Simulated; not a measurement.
**MgNaH (singlet): inputs that go wrong at scale of all distances = 2.436**

2 inputs are run for MgNaH (singlet) as typed; the log has to tell whether the result can be used and what must change.

Method: the settings change from run to run; program: unnamed code, Gaussian basis.

29 further runs of the same task are left out: 16 for a known fault of the program, 12 that didn't finish, 1 set aside as unsound or not needed.

## (1) What is computed

The geometry derives from a PBE0/def2-TZVP stationary point (not a proven minimum). All distances are scaled together.

3 atoms, charge 0, spin multiplicity 1.

Atoms are counted from 1 here; the program's logs count them from 0.

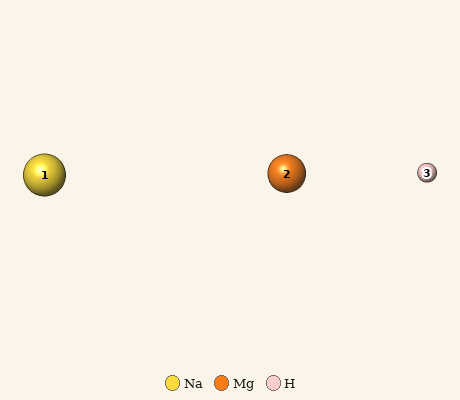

The geometry (sodium yellow, magnesium orange, hydrogen pink); atoms are numbered from 1 in the order of the file.

## (2) Input 1

in.yaml reads:

```yaml
crystal:
  periodic: [false, false, false]
  atoms:
    - {symbol: Na, position_ang: [0.000000, 0.000000, 6.317035]}
    - {symbol: Mg, position_ang: [0.000000, 0.000000, -1.030184]}
    - {symbol: H, position_ang: [0.000000, 0.000000, -5.286851]}
basis:
  gaussian: {orbitals: 6-31G}
correlation: {method: fic_mrcisd_q, electrons: outside_noble_gas, active_space: {window: {electrons: 2, orbitals: 2}, states: [{multiplicity: 1, weights: [-1, 1]}]}}
```

Launch:

```console
$ dft run in.yaml --threads 1 --pin off --events-out ev --progress --plain --max-ram 2393MiB
```

The log of the run:

```text
Error: set 0 asks for 2 states and needs as many positive weights; it has [-1.0, 1.0]
```

Wall time 0.03 s (1 thread of Arm Neoverse V2, shared host).

What is wrong: The run was refused. The list of states asked for (weights, spin or count) can't be met. To mend it, mend what the message names.

## (3) Input 2

in.yaml reads:

```yaml
crystal:
  periodic: [false, false, false]
  atoms:
    - {symbol: Na, position_ang: [0.000000, 0.000000, 6.317035]}
    - {symbol: Mg, position_ang: [0.000000, 0.000000, -1.030184]}
    - {symbol: H, position_ang: [0.000000, 0.000000, -5.286851]}
basis:
  gaussian: {orbitals: def2-mTZVP, fitting: {mean_field: def2-universal-jkfit}, point_charges: [{charge: -0.50, position_ang: [3.395, 0.263, -0.326]}]}
correlation: {method: fic_mrcisd_q, electrons: outside_noble_gas, active_space: {window: {electrons: 2, orbitals: 2}}}
magnetization: {spin_polarized: true, initial_magnetization: 0}
```

Same command.

The log of the run:

```text
Error: invalid value for `correlation.active_space`: it starts from restricted Hartree–Fock orbitals; set hamiltonian.xc: hf without magnetization.spin_polarized
```

It took 0.03 s on 1 thread of Arm Neoverse V2, shared host.

**Diagnosis.** The run was refused. An active space is asked on unrestricted orbitals. To mend it, drop spin_polarized: true.

## (4) How the runs ended

```csv
input,level,ended,cause,time
1,"MRCISD+Q(2,2)/6-31G",refused,"the list of states asked for (weights, spin or count) can't be met",0.03 s
2,"MRCISD+Q(2,2)/def2-mTZVP",refused,an active space is asked on unrestricted orbitals,0.03 s
```

2 refused.
